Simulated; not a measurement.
```
atom    x (Å)    y (Å)    z (Å)
  Ge  -0.7786   1.4162  -0.7065
   C   0.3901  -1.6016   1.5505
   H  -1.9436   0.4334  -0.5207
   H  -0.2224   1.8779   0.6480
   H  -1.2846   2.6519  -1.4884
   H   0.6860  -1.2393   0.5655
   N   0.5735   0.4892  -1.5530
   H   0.6697  -0.8693   2.3082
   H  -0.6897  -1.7507   1.5754
   H   0.8891  -2.5474   1.7617
   H   1.4112   1.0376  -1.6946
   H   0.2992   0.1022  -2.4461
```

The product side of a reaction path; geometry: PBE0-D4/def2-TZVP.

The calculation used RKS PBE0-D4/def2-TZVPP.

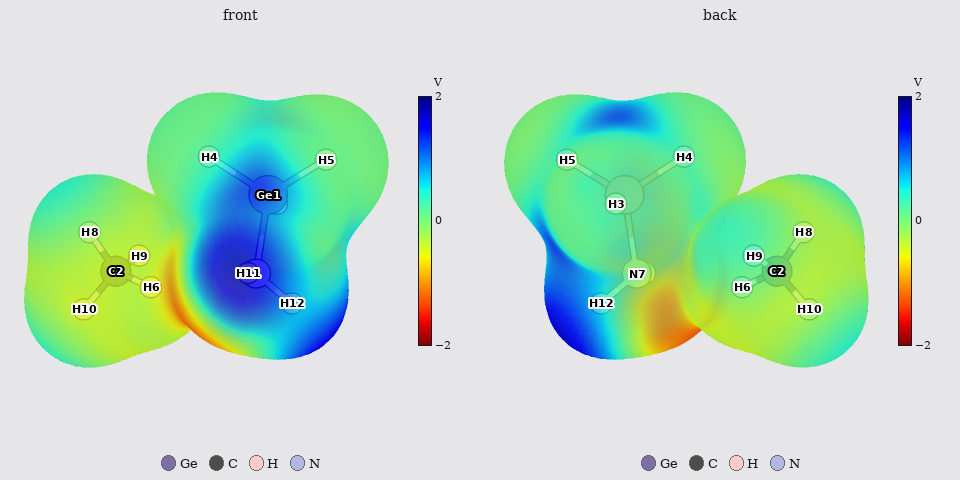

GeH₅N···CH₄. The molecular electrostatic potential painted on the density surface at 0.002 e/bohr³, seen from the front and from behind; the colour scale runs from red (negative) to blue (positive).

Describe the electrostatic potential map.

Answer. The most negative region (about −1.2 V) lies over N7, the most positive (about +1.7 V) over H11 and H12. N7 is a likely acceptor of a hydrogen bond.

Timing: the PBE0-D4/def2-TZVPP run behind this (12 atoms in its input) took 6 s of wall time on 4 threads of AMD EPYC. Launch command: `dft run in.yaml --threads 4 --pin off --events-out ev --progress --plain --max-ram 9574MiB`. The host was shared, and the program was a development build.
